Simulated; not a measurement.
**BrCuGeO (SMILES [O]=[Ge+][Cu-][Br]): density, localisation and related maps**

```xyz
4

Br    0.0000    0.0000   -3.1597
Cu    0.0000    0.0000   -0.9562
Ge    0.0000    0.0000    1.2480
O     0.0000    0.0000    2.8679
```

Geometry: r2SCAN-D4/def2-SVP.

All numbers below come from isolated molecule in a Gaussian basis; Kohn-Sham density functional theory, functional PBE0.

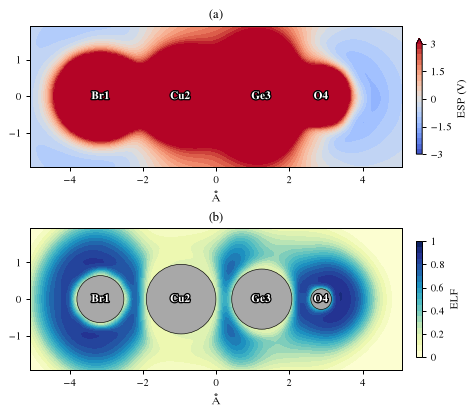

Figure 1. (a) molecular electrostatic potential; (b) electron localisation function on a plane that holds the molecular axis. Grey discs cover the atomic cores in the ELF map.

### What do the fields say about this system?

- The section cuts through Br, Cu, Ge and O sites.
- Ge–O (1.62 Å): the ELF peaks at about 0.75 in the valence shell of O, 0.6 Å from its nucleus, and is about 0.25 at the midpoint.
- Cu–Br (2.20 Å): the ELF peaks at about 0.75 in the valence shell of Br, 0.9 Å from its nucleus, and is about 0.50 at the midpoint.
- Cu–Ge (2.20 Å): the ELF reaches about 0.55 near the midpoint.
- The ELF also peaks beside O4, away from the bonds: lone-pair regions.
- In this plane, outside the dense part of the molecule, the potential is most negative (−1.4 V) near O4.

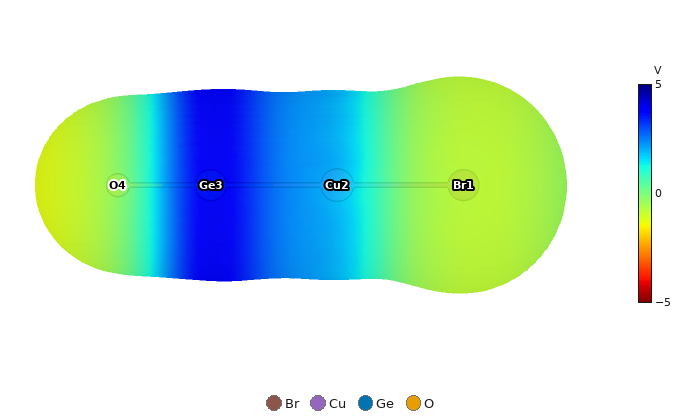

Figure 2. The electrostatic potential painted on the density surface at 0.004 e/bohr³, seen at a tilt; red is negative and blue positive.

### Where is the surface potential most negative and most positive?

The most negative region (about −1.3 V) lies over O4, the most positive (about +3.9 V) over Ge3. O4 is a likely acceptor of a hydrogen bond.

### What dipole moment does the calculation give?

Its dipole moment is 2.23 D.

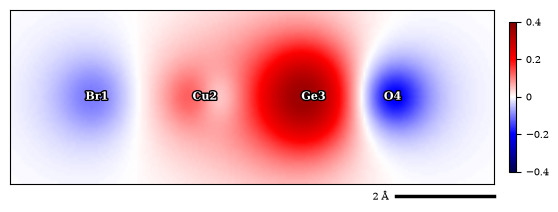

Figure 3. The LUMO on a plane 0.8 Å above a plane that holds the molecular axis (values in Å⁻³ᐟ²; the overall sign is arbitrary).

### Describe this orbital and give its energy.

By Hirshfeld shares it lies mainly on Ge3 (about 65 %), Cu2 (about 20 %) and O4 (about 15 %). It is one of a degenerate set, so its orientation is arbitrary. Its energy is −3.52 eV.

The run behind this (4 atoms in its input) needed 17 s on one thread of Intel Xeon Platinum 8375C (Ice Lake). The command was `dft run input.yaml --threads 1 --pin off --max-ram 2610MiB --events-out events.jsonl --progress --plain --runs-dir runs`. The host was shared with other jobs. The program was a development build.
